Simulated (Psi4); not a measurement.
# TiH4O4 (SMILES O[Ti](O)(O)O) at MP3/def2-SVP

What is the energy change on altering one bond length of TiH4O4 at MP3/def2-SVP? 

Program for the calculation: Psi4 1.11.

2 further runs of the same task are left out: 1 that didn't finish, 1 set aside as unsound or not needed.

## (1) The structure to begin with

TiH4O4 has 9 atoms, charge 0, and is taken as a singlet. As SMILES, `O[Ti](O)(O)O`. Geometry: relaxed at PBE0-D4/def2-TZVP. This is one conformer, not always the lowest.

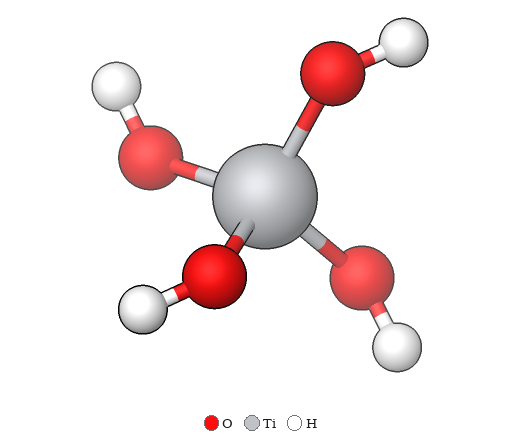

Viewed from a chosen angle; oxygen red, titanium light grey, hydrogen white.

## (2) A single-point energy at MP3/def2-SVP

Input file run.py:

```python
import psi4

psi4.set_memory('2200 MB')
psi4.set_num_threads(1)
psi4.set_output_file('run.log', False)

molecule = psi4.geometry("""
0 1
O
Ti 1 1.801112
O 2 1.801132 1 108.51658
O 2 1.80113 1 109.94322 3 -120.28766
O 2 1.801072 1 109.95917 3 120.28951
H 1 0.957898 2 129.53955 5 -107.41344
H 3 0.9579 2 129.52252 5 12.02865
H 4 0.957948 2 129.54218 5 -132.29936
H 5 0.957931 2 129.57975 1 -11.98708
units angstrom
symmetry c1
""")

options = {'basis': 'def2-SVP', 'reference': 'rhf', 'puream': True, 'e_convergence': 1e-09, 'd_convergence': 1e-08, 'scf_type': 'pk', 'num_frozen_docc': 9, 'mp_type': 'conv'}
psi4.set_options(options)

result = psi4.energy('mp3', molecule=molecule)
print(f'total energy {result:.8f} hartree = {result * 27.211386:.5f} eV')
```

Launch:

```bash
$ python run.py
```

run.log:

```text
[...]
  Running in c1 symmetry.
[...]
  Nuclear repulsion =  327.335103363792427
[...]
  Multiplicity = 1
[...]
  Nalpha       = 29
  Nbeta        = 29
[...]
    Number of basis functions: 107
[...]
   @RHF iter   1: -1149.53065879392852   -1.97282e+00   1.00783e-02 DIIS/ADIIS
[...]
   @RHF iter  13: -1150.02325118350382   -4.54747e-12   6.96268e-09 DIIS
[...]
    Orbital Energies [Eh]
    ---------------------
    Doubly Occupied:
       1A   -183.526097     2A    -21.700713     3A    -20.543944
       4A    -20.543921     5A    -20.543911     6A    -20.543904
       7A    -18.074049     8A    -18.074027     9A    -18.074027
      10A     -3.050515    11A     -1.971093    12A     -1.970458
      13A     -1.970453    14A     -1.285738    15A     -1.271370
      16A     -1.270940    17A     -1.270931    18A     -0.674430
      19A     -0.673708    20A     -0.673689    21A     -0.670340
      22A     -0.545890    23A     -0.536770    24A     -0.526543
      25A     -0.517174    26A     -0.517167    27A     -0.486017
      28A     -0.485216    29A     -0.485202
[...]
  @RHF Final Energy: -1150.02325118350382
   => Energetics <=
    Nuclear Repulsion Energy =            327.3351033637924274
    One-Electron Energy =               -2229.7602334292391788
    Two-Electron Energy =                 752.4018788819429346
    Total Energy =                      -1150.0232511835038167
[...]
 Multipole Moments:
 ------------------------------------------------------------------------------------
     Multipole            Electronic (a.u.)      Nuclear  (a.u.)        Total (a.u.)
 ------------------------------------------------------------------------------------
 L = 1.  Multiply by 2.5417464519 to convert [e a0] to [Debye]
 Dipole X            :          0.0004973           -0.0002321            0.0002653
 Dipole Y            :          0.0001104            0.0006527            0.0007631
 Dipole Z            :         -0.0003189            0.0007683            0.0004494
 Magnitude           :                                                    0.0009244
[...]
	SCS-MP2 Total Energy (a.u.)        : -1151.04729299516043
	SOS-MP2 Total Energy (a.u.)        : -1151.02240072798031
[...]
	SOS-PI-MP2 Total Energy (a.u.)     : -1151.09925838524759
[...]
	MP2 Total Energy (a.u.)            : -1151.09707752952158
[...]
	SCS-MP3 Total Energy (a.u.)        : -1151.04252810625985
[...]
	MP3 Total Energy (a.u.)            : -1151.07801797391880
[...]
```

The script printed:

```text
total energy -1151.07801797 hartree = -31322.42826 eV
```

Run time: 28 s. Hardware: 1 thread of AMD EPYC 7R43 (Zen 3), shared host; peak memory 0.96 GiB.

## (3) The distorted shape at the same level

Input file calc.py:

```python
import psi4

psi4.set_memory(2200000000)
psi4.set_num_threads(1)
psi4.core.set_output_file('h4o4ti.out', False)

geom = psi4.geometry("""
0 1
O     -0.187912     1.902563    -1.909093
Ti     0.000070     0.000090    -0.000050
O      1.651710    -0.715310    -0.066120
O     -1.235630    -1.279200    -0.283830
O     -0.290490     0.726280     1.622320
H     -0.876132     2.048123    -2.559273
H      2.270980    -0.885970     0.644480
H     -1.123140    -2.176250    -0.600550
H     -0.334770     1.648010     1.879390
units angstrom
symmetry c1
no_reorient
no_com
""")

options = {'basis': 'def2-SVP', 'reference': 'rhf', 'puream': True, 'e_convergence': 1e-09, 'd_convergence': 1e-08, 'scf_type': 'pk', 'num_frozen_docc': 9, 'mp_type': 'conv'}
psi4.set_options(options)

energy_value = psi4.energy("mp3", molecule=geom)
print(f'mp3 energy: {energy_value:.10f} Eh')
```

Launch:

```bash
$ python calc.py
```

h4o4ti.out:

```text
[...]
  Running in c1 symmetry.
[...]
  Nuclear repulsion =  300.392787300649843
[...]
  Multiplicity = 1
[...]
  Nalpha       = 29
  Nbeta        = 29
[...]
    Number of basis functions: 107
[...]
   @RHF iter   1: -1149.27783492237381   -2.09911e+00   1.06524e-02 ADIIS/DIIS
[...]
   @RHF iter  16: -1149.88488419472151   -1.34150e-11   9.73376e-09 DIIS
[...]
    Orbital Energies [Eh]
    ---------------------
    Doubly Occupied:
       1A   -183.628308     2A    -21.795505     3A    -20.600191
       4A    -20.595648     5A    -20.594480     6A    -20.432593
       7A    -18.169920     8A    -18.169836     9A    -18.169465
      10A     -3.128162    11A     -2.048218    12A     -2.047363
      13A     -2.034473    14A     -1.329820    15A     -1.320165
      16A     -1.316711    17A     -1.130034    18A     -0.725354
      19A     -0.720978    20A     -0.717790    21A     -0.588924
      22A     -0.576443    23A     -0.562327    24A     -0.554532
      25A     -0.539251    26A     -0.529475    27A     -0.506045
      28A     -0.366256    29A     -0.350498
[...]
  @RHF Final Energy: -1149.88488419472151
   => Energetics <=
    Nuclear Repulsion Energy =            300.3927873006498430
    One-Electron Energy =               -2174.0578083143691401
    Two-Electron Energy =                 723.7801368189979030
    Total Energy =                      -1149.8848841947215078
[...]
 Multipole Moments:
 ------------------------------------------------------------------------------------
     Multipole            Electronic (a.u.)      Nuclear  (a.u.)        Total (a.u.)
 ------------------------------------------------------------------------------------
 L = 1.  Multiply by 2.5417464519 to convert [e a0] to [Debye]
 Dipole X            :          1.3441344           -1.0584318            0.2857025
 Dipole Y            :        -12.1551128           10.7913888           -1.3637241
 Dipole Z            :         12.2934351          -10.8297124            1.4637227
 Magnitude           :                                                    2.0208546
[...]
	SCS-MP2 Total Energy (a.u.)        : -1150.92369148547368
	SOS-MP2 Total Energy (a.u.)        : -1150.89937444475663
[...]
	SOS-PI-MP2 Total Energy (a.u.)     : -1150.97741215629799
[...]
	MP2 Total Energy (a.u.)            : -1150.97232556690847
[...]
	SCS-MP3 Total Energy (a.u.)        : -1150.91592085629691
[...]
	MP3 Total Energy (a.u.)            : -1150.94124305020091
[...]
```

Standard output:

```text
mp3 energy: -1150.9412430502 Eh
```

Wall time 33 s (1 thread of AMD EPYC 7R43 (Zen 3), shared host); peak memory 0.96 GiB.

## (4) Summary of results

At MP3/def2-SVP, 9 core orbitals frozen:

| quantity | value |
| --- | --- |
| first shape: total energy | -1151.07802 Eh |
| first shape: HOMO energy (Hartree–Fock orbitals) | -13.20 eV |
| first shape: LUMO energy (Hartree–Fock orbitals) | 1.65 eV |
| first shape: HOMO–LUMO gap (Hartree–Fock orbitals) | 14.85 eV |
| first shape: correlation energy (9 core orbitals frozen) | -1054.8 mEh |
| distorted shape: total energy | -1150.94124 Eh |
| distorted shape: HOMO energy (Hartree–Fock orbitals) | -9.54 eV |
| distorted shape: LUMO energy (Hartree–Fock orbitals) | 0.67 eV |
| distorted shape: HOMO–LUMO gap (Hartree–Fock orbitals) | 10.21 eV |
| distorted shape: correlation energy (9 core orbitals frozen) | -1056.4 mEh |
| energy change with the O1–Ti2 bond stretched from 1.801 to 2.702 Å | 3.722 eV |

What this shows: With the O1–Ti2 bond stretched from 1.801 to 2.702 Å the energy rises by 3.72 eV (359 kJ/mol). The first shape isn't relaxed at this level, so the change isn't measured from a minimum. A restricted reference can't describe the breaking bond well at this length.
